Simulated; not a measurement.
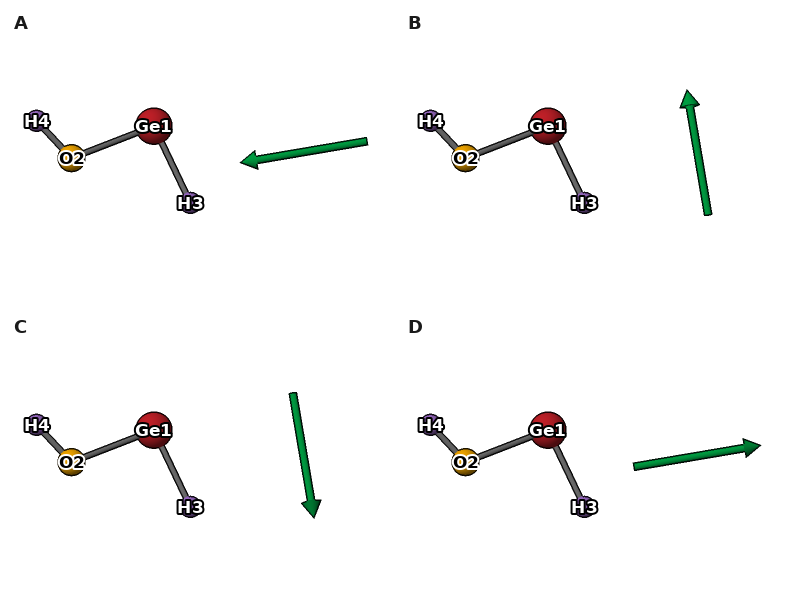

The same molecule four times, each with an arrow. Computed geometry: PBE0-D4/def2-TZVP optimisation. Properties computed with RKS PBE0-D4/def2-TZVP.

**Which arrow points along the dipole moment, from the negative to the positive end?**

B. The dipole moment is 1.45 D; it points from the side of H3 to the side of H4 (the outermost atoms at the two ends).

Time and hardware: the PBE0-D4/def2-TZVP vibrational analysis behind this (4 atoms in its input) took 17 s on 2 threads of Intel Xeon Platinum 8175M. The host was shared, and the program was a development build.
